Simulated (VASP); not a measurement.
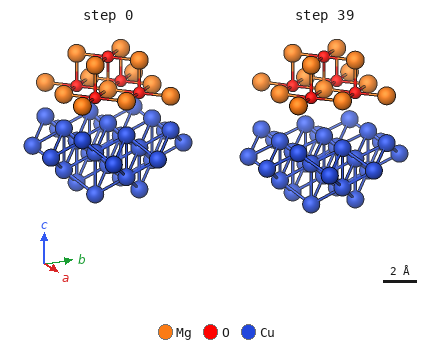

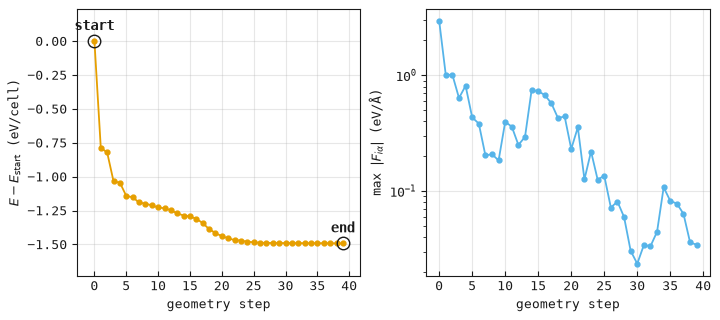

First and last geometry of a relaxation of a slab of composition MgCu2O, with the history of the run. A ball-and-stick model of the atoms within 5.0 Å of the atom that moves most (axes of the 2 × 2 repeat of the cell, outlined in the plane, without the vacuum (origin shifted)), seen slightly off an axis.

The run lets the atoms move in a fixed cell.

All numbers below come from VASP 6.6.1, Kohn-Sham DFT of a periodic cell, PBEsol, VASP PAW PBE potentials, recommended.

Input
```
SYSTEM = MgCu2O
PREC = Accurate
ENCUT = 520
EDIFF = 1E-6
ISMEAR = 1
SIGMA = 0.2
LREAL = .False.
LASPH = .True.
NELM = 100
ALGO = Fast
ISIF = 2
LWAVE = .False.
LCHARG = .False.
GGA = PS
IBRION = 2
NSW = 40
EDIFFG = -0.01
KPAR = 8
```

Launched with:
```bash
cat potpaw_PBE.64/Mg/POTCAR potpaw_PBE.64/O/POTCAR potpaw_PBE.64/Cu/POTCAR > POTCAR
mpirun -np 8 vasp_std > vasp.out
```

Read the history and describe the run.

Answer. The relaxation stopped without meeting its thresholds, so the last structure isn't shown to be converged. The largest moves, 0.84 Å, are those of Cu atoms. Largest moves by element: Cu 0.84 Å, Mg 0.03 Å, O 0.01 Å. The cell doesn't change. Near-neighbour distances that change, for instance: Cu–Mg 2.200 → 3.063 Å, Cu–Cu 2.700 → 2.541 Å, Cu–Cu 2.700 → 2.633 Å, Cu–Cu 2.502 → 2.439 Å. Among the angles between lasting bonds that change: Cu–Cu–Cu 114.7° → 119.5°, Cu–Cu–Cu 57.4° → 59.8°, Cu–Cu–Cu 73.1° → 75.3°. After 39 geometry steps the energy has fallen by 1.493 eV per cell of the calculation. The largest force component goes from 2.9 to 0.034 eV/Å.

Cost: the PBEsol relaxation behind this (20 atoms in its input) lasted 78 min of wall time on 8 MPI ranks of AMD EPYC 9R45 (Zen 5). The host was shared with other jobs.
